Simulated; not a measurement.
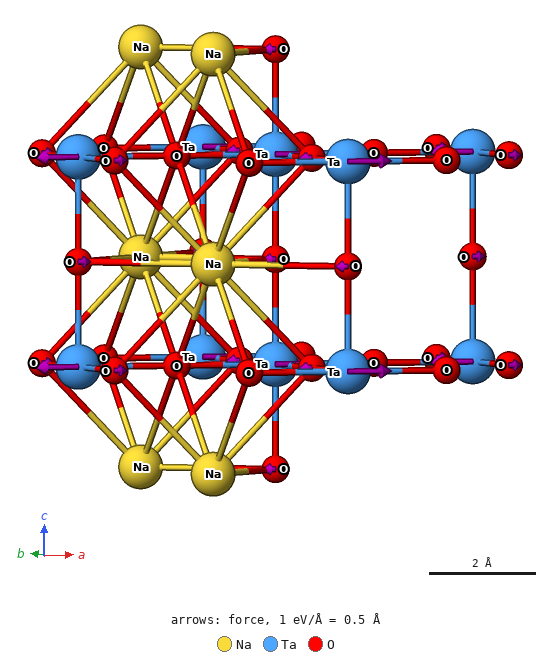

Starting geometry of a defect cell of composition NaTa₂O₆ (coarse preliminary run) with the computed forces as purple arrows. Style: ball-and-stick. Shown: the atoms within 5.0 Å of the atom that moves most (axes of the cell of the calculation), from a free direction.

Case: one Na removed, atoms relaxed.

All numbers below come from DFT PBE, scalar-relativistic, plane waves, PAW.

Input file:
```yaml
crystal:
  lattice:
    - [7.9538830278, 0.0, 0.0]
    - [0.0, 3.9769415139, 0.0]
    - [0.0, 0.0, 3.9769415139]
  atoms:
    - { symbol: Na, position: [0.0, 0.0, 0.0] }
    - { symbol: Ta, position: [0.25, 0.5, 0.5] }
    - { symbol: O, position: [0.0, 0.5, 0.5] }
    - { symbol: O, position: [0.25, 0.5, 0.0] }
    - { symbol: O, position: [0.25, 0.0, 0.5] }
    - { symbol: Ta, position: [0.75, 0.5, 0.5] }
    - { symbol: O, position: [0.5, 0.5, 0.5] }
    - { symbol: O, position: [0.75, 0.5, 0.0] }
    - { symbol: O, position: [0.75, 0.0, 0.5] }
basis:
  ecutwfc: 420
  ecutrho_ratio: 4
kpoints:
  mp_grid: { grid: [2, 4, 4] }
hamiltonian:
  xc: pbe
scf:
  occupations: { method: gaussian, width: 0.05 }
output:
  forces: true
  stress: true
  eigenvalues: true
relax:
  f_tol: 0.03
  max_steps: 30
```

Run as
```bash
dft run input.yaml --threads 8 --pin off --max-ram 12288MiB --backend cpu --events-out ev --progress --plain --runs-dir out
```

**What follows when this structure is relaxed?**

It isn't relaxed: the largest force vector, on Ta atoms, is 1.80 eV/Å. The final displacements follow the starting forces only in part (cosine between the two patterns 0.64). The largest moves, 0.12 Å, are those of O4, O5, O8 and O9. O4 goes along −a. Largest moves by element: O 0.12 Å, Ta 0.05 Å. Na stays in place. The cell doesn't change. Near-neighbour distances that change, for instance: Na1–O4 2.812 → 2.731 Å, Ta2–O7 1.988 → 1.938 Å, O3–Ta6 1.988 → 2.039 Å, Ta2–O4 1.988 → 1.995 Å. Among the angles between lasting bonds that change: Ta2–O4–Ta2 180.0° → 170.4°, O4–Ta2–O4 180.0° → 170.4°, O3–Ta2–O4 90.0° → 85.2°. The energy falls by 0.221 eV per cell of the calculation in 4 geometry steps. Largest force component: 1.8 eV/Å at the start, 0.012 eV/Å at the end. The run took of the order of 50 core-seconds on a shared host.

Limits of the set-up: the cell has an odd number of electrons but was run without spin polarisation; the k-point mesh is coarse for a cell with partly filled bands; the periodic images lie only 4.0 Å apart, so the values are limited by the cell's size.
